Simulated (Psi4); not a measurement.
Single-point calculation of SiPH₅O₂

- system: SiPH₅O₂
- method: B3LYP/aug-cc-pVDZ, RKS (Psi4 1.11)

The geometry comes from this level: PBE0-D4/def2-TZVP.

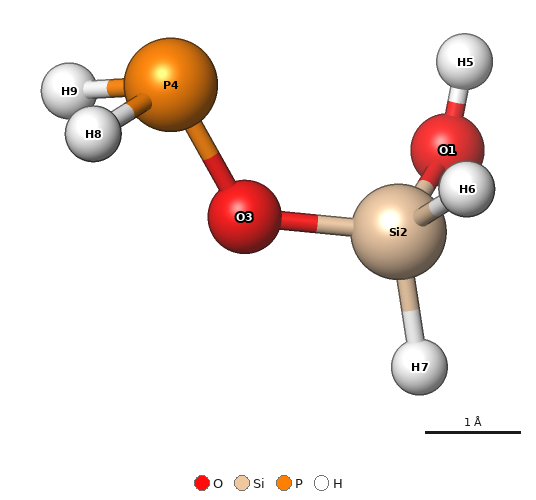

**Figure 1.** The input geometry (ball-and-stick view, seen at a tilt; atoms are numbered from 1 in the order of the input).

The input (calc.py):
```python
import psi4

psi4.set_memory('1600 MB')
psi4.set_num_threads(1)
psi4.core.set_output_file('output.dat', False)

molecule = psi4.geometry("""
0 1
O     -0.307900     1.144300    -1.642900
Si     0.817700     0.562000    -0.606400
O      0.302400    -0.778100     0.201800
P     -0.942200    -0.834900     1.277600
H     -0.998700     1.706900    -1.290600
H      1.170600     1.605300     0.391300
H      1.964500     0.123500    -1.421100
H     -0.305900    -1.590900     2.302600
H     -1.612000    -1.984300     0.770600
symmetry c1
""")

options = {'basis': 'aug-cc-pVDZ', 'scf_type': 'df', 'guess': 'sadno'}
psi4.set_options(options)

energy_value = psi4.energy('b3lyp')
print(f'b3lyp energy: {energy_value:.10f} Eh')
```

Launch command:
```bash
python calc.py
```

Output:
```
=> Loading Basis Set <=

    Name: AUG-CC-PVDZ
    Role: ORBITAL
    Keyword: BASIS

         ---------------------------------------------------------
                                   SCF
                              RKS Reference
                        1 Threads,   1525 MiB Core
         ---------------------------------------------------------

  ==> Geometry <==

    Molecular point group: c1
    Full point group: C1

    Geometry (in Angstrom), charge = 0, multiplicity = 1:

       Center              X                  Y                   Z               Mass
    ------------   -----------------  -----------------  -----------------  -----------------
         O           -0.243568566795     1.190353672458    -1.646184960174    15.994914619570
         SI           0.882031433205     0.608053672458    -0.609684960174    27.976926534650
         O            0.366731433205    -0.732046327542     0.198515039826    15.994914619570
         P           -0.877868566795    -0.788846327542     1.274315039826    30.973761998420
         H           -0.934368566795     1.752953672458    -1.293884960174     1.007825032230
         H            1.234931433205     1.651353672458     0.388015039826     1.007825032230
         H            2.028831433205     0.169553672458    -1.424384960174     1.007825032230
         H           -0.241568566795    -1.544846327542     2.299315039826     1.007825032230
         H           -1.547668566795    -1.938246327542     0.767315039826     1.007825032230

  Running in c1 symmetry.

  Rotational constants: A =      0.37122  B =      0.08085  C =      0.07130 [cm^-1]
  Rotational constants: A =  11128.77013  B =   2423.90214  C =   2137.53081 [MHz]
  Nuclear repulsion =  233.152845558399036

  Charge       = 0
  Multiplicity = 1
  Electrons    = 50
  Nalpha       = 25
  Nbeta        = 25

  ==> Algorithm <==

  SCF Algorithm Type is DF.
  DIIS enabled.
  MOM disabled.
  Fractional occupation disabled.
  Guess Type is SADNO.
  Energy threshold   = 1.00e-06
  Density threshold  = 1.00e-06
  Integral threshold = 1.00e-12

  ==> Primary Basis <==

  Basis Set: AUG-CC-PVDZ
    Blend: AUG-CC-PVDZ
    Number of shells: 65
    Number of basis functions: 145
    Number of Cartesian functions: 153
    Spherical Harmonics?: true
    Max angular momentum: 2

  ==> DFT Potential <==

   => LibXC <=

    Version 7.1.2

   => Composite Functional: B3LYP <=

    B3LYP Hyb-GGA Exchange-Correlation Functional

    Deriv               =              1
    GGA                 =           TRUE
    Meta                =          FALSE

    Exchange Hybrid     =           TRUE
    MP2 Hybrid          =          FALSE

   => Exchange Functionals <=

    0.0800   Slater exchange
    0.7200         Becke 88

   => Exact (HF) Exchange <=

    0.2000               HF

   => Correlation Functionals <=

    0.1900   Vosko, Wilk & Nusair (VWN5_RPA)
    0.8100   Lee, Yang & Parr

   => LibXC Density Thresholds  <==

    XC_HYB_GGA_XC_B3LYP:  1.00E-15

   => Molecular Quadrature <=

    Radial Scheme          =       TREUTLER
    Pruning Scheme         =           NONE
    Nuclear Scheme         =       TREUTLER

    Blocking Scheme        =         OCTREE
    BS radius alpha        =              1
    Pruning alpha          =              1
    Radial Points          =             75
    Spherical Points       =            302
    Total Points           =         196348
    Total Blocks           =           1522
    Max Points             =            256
    Max Functions          =            145
    Weights Tolerance      =       1.00E-15

   => Loading Basis Set <=

    Name: (AUG-CC-PVDZ AUX)
    Role: JKFIT
    Keyword: DF_BASIS_SCF

  ==> Integral Setup <==

  DFHelper Memory: AOs need 0.098 GiB; user supplied 0.376 GiB.
  SCF_SUBTYPE=INCORE selected. In-core MEM_DF algorithm will be used.
  Using in-core AOs.

  ==> MemDFJK: Density-Fitted J/K Matrices <==

    J tasked:                   Yes
    K tasked:                   Yes
    wK tasked:                   No
    Memory [MiB]:               385
    Algorithm:                 Core
    Schwarz Cutoff:           1E-12
    Mask sparsity (%):       0.3615
    Fitting Condition:        1E-10

   => Auxiliary Basis Set <=

  Basis Set: (AUG-CC-PVDZ AUX)
    Blend: AUG-CC-PVDZ-JKFIT
    Number of shells: 196
    Number of basis functions: 588
    Number of Cartesian functions: 677
    Spherical Harmonics?: true
    Max angular momentum: 3

  Cached 100.0% of DFT collocation blocks in 0.741 [GiB].

  Minimum eigenvalue in the overlap matrix is 3.4412330384E-04.
  Reciprocal condition number of the overlap matrix is 3.5616249672E-05.
    Using symmetric orthogonalization.

  ==> Pre-Iterations <==

   -------------------------------------------------------
    Irrep   Nso     Nmo     Nalpha   Nbeta   Ndocc  Nsocc
   -------------------------------------------------------
     A        145     145      25      25      25       0
   -------------------------------------------------------
    Total     145     145      25      25      25       0
   -------------------------------------------------------

  ==> Iterations <==

                           Total Energy        Delta E     RMS |[F,P]|

   @DF-RKS iter   1:  -782.93948966375513   -7.82939e+02   1.32672e-02 ADIIS/DIIS
   @DF-RKS iter   2:  -784.28073451560033   -1.34124e+00   3.49558e-03 ADIIS/DIIS
   @DF-RKS iter   3:  -784.39731286905555   -1.16578e-01   1.66930e-03 ADIIS/DIIS
   @DF-RKS iter   4:  -784.42059704057419   -2.32842e-02   9.23665e-04 ADIIS/DIIS
   @DF-RKS iter   5:  -784.42752766196338   -6.93062e-03   1.70844e-04 ADIIS/DIIS
   @DF-RKS iter   6:  -784.42776816861033   -2.40507e-04   5.01777e-05 DIIS
   @DF-RKS iter   7:  -784.42778855705728   -2.03884e-05   2.30517e-05 DIIS
   @DF-RKS iter   8:  -784.42779303939506   -4.48234e-06   3.27741e-06 DIIS
   @DF-RKS iter   9:  -784.42779317139355   -1.31998e-07   4.82339e-07 DIIS
  Energy and wave function converged.

  ==> Post-Iterations <==

   Electrons on quadrature grid:
      Ntotal   =   49.9999845183 ; deviation = -1.548e-05

    Orbital Energies [Eh]
    ---------------------

    Doubly Occupied:

       1A    -77.136973     2A    -66.198735     3A    -19.162372
       4A    -19.162052     5A     -6.600066     6A     -5.337106
       7A     -4.764470     8A     -4.760781     9A     -4.756847
      10A     -3.697619    11A     -3.695964    12A     -3.694207
      13A     -1.036889    14A     -1.017308    15A     -0.659314
      16A     -0.573576    17A     -0.496575    18A     -0.456743
      19A     -0.439001    20A     -0.416119    21A     -0.385035
      22A     -0.356222    23A     -0.335958    24A     -0.317687
      25A     -0.261687

    Virtual:

      26A     -0.028403    27A     -0.017624    28A     -0.005414
      29A      0.009661    30A      0.010748    31A      0.022974
      32A      0.035030    33A      0.037325    34A      0.050837
      35A      0.055914    36A      0.066873    37A      0.081779
      38A      0.088070    39A      0.093307    40A      0.105796
      41A      0.108081    42A      0.115426    43A      0.120227
      44A      0.124095    45A      0.128374    46A      0.151457
      47A      0.155906    48A      0.161551    49A      0.184563
      50A      0.198075    51A      0.198845    52A      0.222847
      53A      0.229429    54A      0.239858    55A      0.257879
      56A      0.265600    57A      0.280096    58A      0.282733
      59A      0.300077    60A      0.304091    61A      0.319738
      62A      0.336338    63A      0.347792    64A      0.360047
      65A      0.374229    66A      0.382846    67A      0.387072
      68A      0.400185    69A      0.413823    70A      0.432117
      71A      0.438290    72A      0.445360    73A      0.452026
      74A      0.467777    75A      0.477403    76A      0.501991
      77A      0.516244    78A      0.523995    79A      0.547490
      80A      0.578518    81A      0.587386    82A      0.604849
      83A      0.620658    84A      0.657931    85A      0.679168
      86A      0.700116    87A      0.712021    88A      0.746623
      89A      0.762453    90A      0.778793    91A      0.795156
      92A      0.809006    93A      0.833271    94A      0.839497
      95A      0.858178    96A      0.886641    97A      0.899884
      98A      0.915563    99A      0.942659   100A      1.005935
     101A      1.012793   102A      1.025328   103A      1.049607
     104A      1.083990   105A      1.102406   106A      1.168167
     107A      1.184879   108A      1.208901   109A      1.263109
     110A      1.311602   111A      1.354711   112A      1.371276
     113A      1.382292   114A      1.422345   115A      1.478396
     116A      1.516292   117A      1.575172   118A      1.688198
     119A      1.696476   120A      1.725999   121A      1.760223
     122A      1.803683   123A      1.848820   124A      1.867275
     125A      1.921187   126A      1.989788   127A      2.063746
     128A      2.066784   129A      2.083519   130A      2.122668
     131A      2.171124   132A      2.261392   133A      2.478497
     134A      2.595126   135A      2.696520   136A      3.263869
     137A      3.274690   138A      3.306628   139A      3.313707
     140A      3.345461   141A      3.363418   142A      3.401094
     143A      3.466346   144A      3.476692   145A      3.823014

    Final Occupation by Irrep:
              A
    DOCC [    25 ]
    NA   [    25 ]
    NB   [    25 ]

  @DF-RKS Final Energy:  -784.42779317139355

   => Energetics <=

    Nuclear Repulsion Energy =            233.1528455583990365
    One-Electron Energy =               -1547.2472956714846077
    Two-Electron Energy =                 580.7667537739220052
    DFT Exchange-Correlation Energy =     -51.1000968322301148
    Empirical Dispersion Energy =           0.0000000000000000
    VV10 Nonlocal Energy =                  0.0000000000000000
    Total Energy =                       -784.4277931713935459

Computation Completed

Properties will be evaluated at   0.000000,   0.000000,   0.000000 [a0]

Properties computed using the SCF density matrix

 Multipole Moments:

 ------------------------------------------------------------------------------------
     Multipole            Electronic (a.u.)      Nuclear  (a.u.)        Total (a.u.)
 ------------------------------------------------------------------------------------

 L = 1.  Multiply by 2.5417464519 to convert [e a0] to [Debye]
 Dipole X            :         -1.5542418            1.3339041           -0.2203376
 Dipole Y            :         -0.6284312            0.8263463            0.1979151
 Dipole Z            :          0.8527141           -0.5023799            0.3503341
 Magnitude           :                                                    0.4587516

 ------------------------------------------------------------------------------------

	total time  =          7 seconds =       0.12 minutes
```

Standard output:
```
b3lyp energy: -784.4277931714 Eh
```

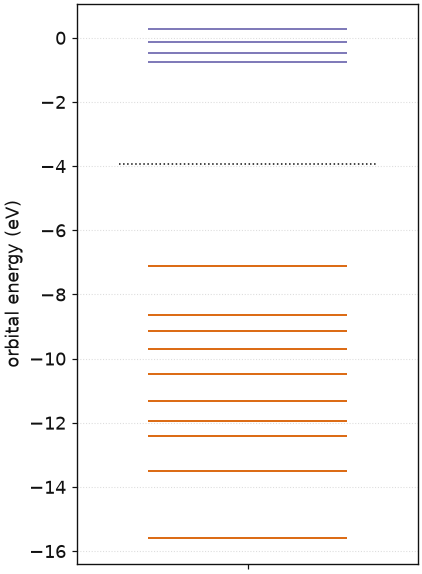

**Figure 2.** Orbital energies near the frontier; the dotted line parts filled from empty levels, and levels within 0.02 eV of each other stand side by side. Highest filled −7.12 eV, lowest empty −0.77 eV, 6.35 eV apart.

Summary:

| quantity | value |
| --- | --- |
| outcome | converged |
| total energy | −784.427793 hartree |
| basis functions | 145 |
| HOMO | −7.12 eV |
| LUMO | −0.77 eV |
| dipole moment | 1.17 D |
| hardware | 1 thread of Intel Xeon (Granite Rapids), 16 GiB of memory available, shared host |
| wall time | 8.7 s |
| peak memory | 1.1 GiB |
